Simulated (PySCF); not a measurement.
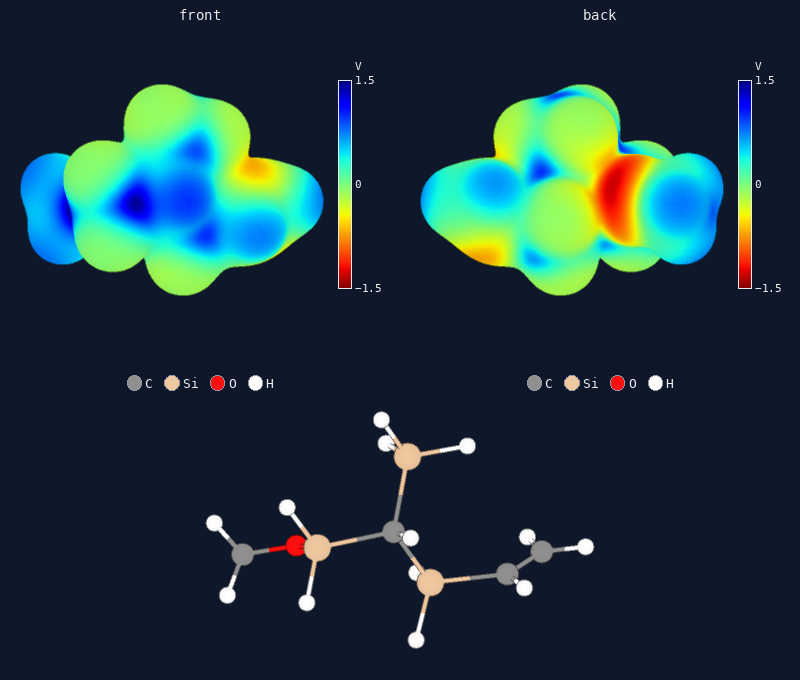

Figure. C$_{4}$H$_{14}$OSi$_{3}$. The electrostatic potential painted on the density surface at 0.002 e/bohr³, seen from the front and from behind; the colour scale runs from red (negative) to blue (positive). The bare structure is drawn below in the same view.

Geometry: GFN2-xTB.

Method: PBE0/pcSseg-1, SCF density, gas phase, non-relativistic (PySCF).

```xyz
22

C     3.7191   -0.2321   -0.9261
C     2.9578   -0.5079    0.1197
Si    1.1319   -0.9670    0.0399
C     0.1280    0.4942    0.7399
Si    0.2647    2.0523   -0.3415
Si   -1.6614    0.0122    1.1046
O    -2.1811   -0.5300   -0.3319
C    -3.4507   -1.0171   -0.6362
H     4.7598    0.0449   -0.8391
H     3.3296   -0.2727   -1.9304
H     3.4086   -0.4499    1.1040
H     0.9402   -2.1688    0.8722
H     0.7687   -1.2734   -1.3465
H     0.5603    0.7456    1.7120
H     1.6741    2.4391   -0.4811
H    -0.2967    1.8336   -1.6752
H    -0.4488    3.1647    0.3011
H    -2.4822    1.1387    1.5736
H    -1.7678   -1.0421    2.1256
H    -3.4505   -1.3425   -1.6773
H    -3.7078   -1.8629    0.0060
H    -4.2066   -0.2394   -0.5024
```

**Describe the electrostatic potential map.**

The most negative region (about −1.2 V) lies over O7, the most positive (about +1.3 V) over Si6. O7 is a likely acceptor of a hydrogen bond.

**How polar is the molecule by this calculation?**

Its dipole moment is 0.82 D.

Run time: the PBE0/pcSseg-1 NMR shielding run behind this (22 atoms in its input) took 98 s of wall time on one thread of Arm Neoverse V1, with a peak memory of 1 GiB. The host was shared with other jobs.
